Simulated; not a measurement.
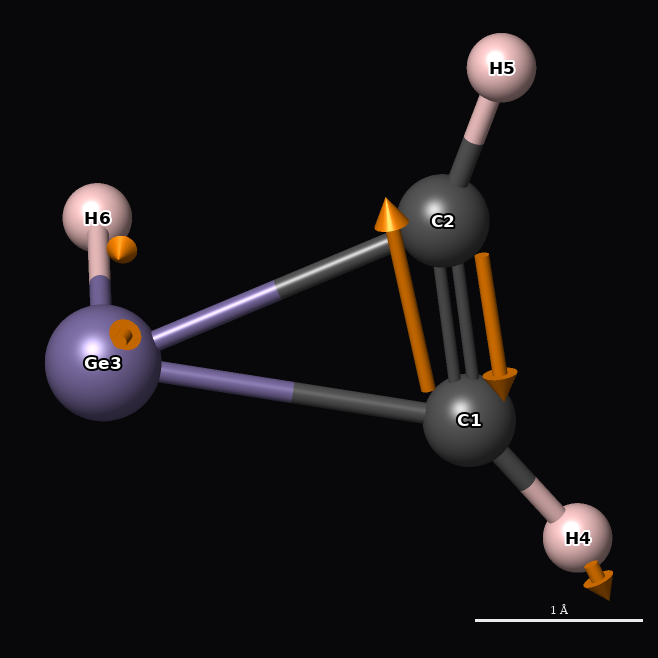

Arrows show the forces on the atoms, 0.2 Å of arrow for 1 eV/Å; forces under a tenth of the largest aren't drawn. Charge 0, doublet. Level of theory: r2SCAN0-D4/def2-TZVPP.

Q: On which atom is the force largest, and how large is it?

A: On C1: 6.40 eV/Å.

Q: Along which bond is the force strongest?

A: C1–C2, now 1.312 Å: the forces pull its atoms together, so a first step downhill shortens it.

List the force components in the frame of the picture (x right, y up, z towards the viewer), in eV/Å.

```json
{"atom": "C1", "Fx": "−1.29", "Fy": "5.80", "Fz": "2.40"}
{"atom": "C2", "Fx": "0.68", "Fy": "−4.43", "Fz": "−1.55"}
{"atom": "Ge3", "Fx": "0.43", "Fy": "0.55", "Fz": "−1.18"}
{"atom": "H4", "Fx": "0.56", "Fy": "−1.11", "Fz": "−0.43"}
{"atom": "H5", "Fx": "−0.21", "Fy": "−0.27", "Fz": "−0.26"}
{"atom": "H6", "Fx": "−0.17", "Fy": "−0.53", "Fz": "1.02"}
```

Time and hardware: the r2SCAN0-D4/def2-TZVPP run behind this (6 atoms in its input) took 7 s on 4 threads (processor not recorded). The program was a development build.
